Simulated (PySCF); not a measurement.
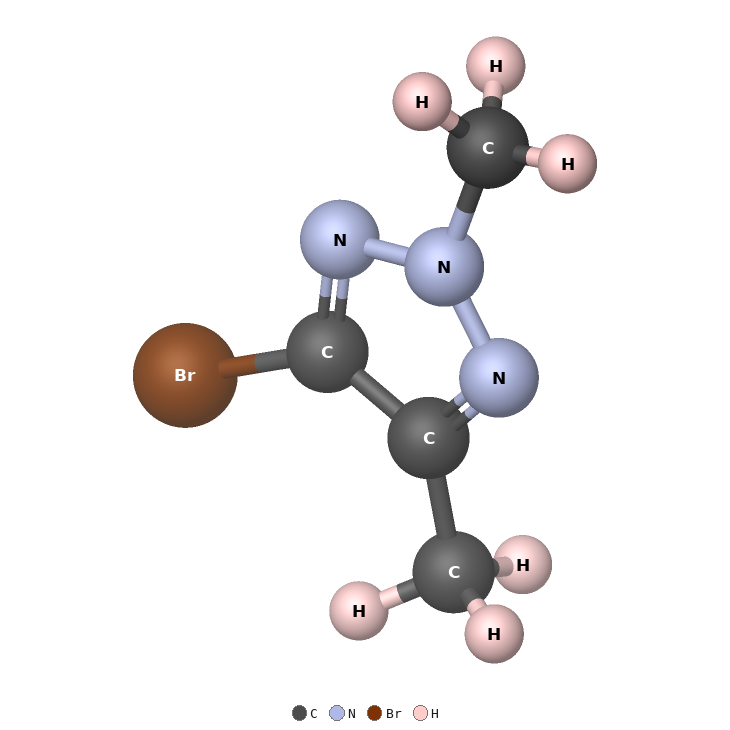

Geometry: a frame of a GFN2-xTB molecular-dynamics simulation, not a minimum. Properties computed with PBE0/pcSseg-1, gas phase (PySCF 2.14.0).

Give the LUMO energy (Kohn–Sham orbital) at this level.

−0.38 eV.

What is the HOMO energy (Kohn–Sham orbital)?

−7.16 eV.

What is the dipole moment?

1.52 D.

The PBE0/pcSseg-1 NMR shielding run behind this (14 atoms in its input) took 67 s of wall time on one thread (processor not recorded).
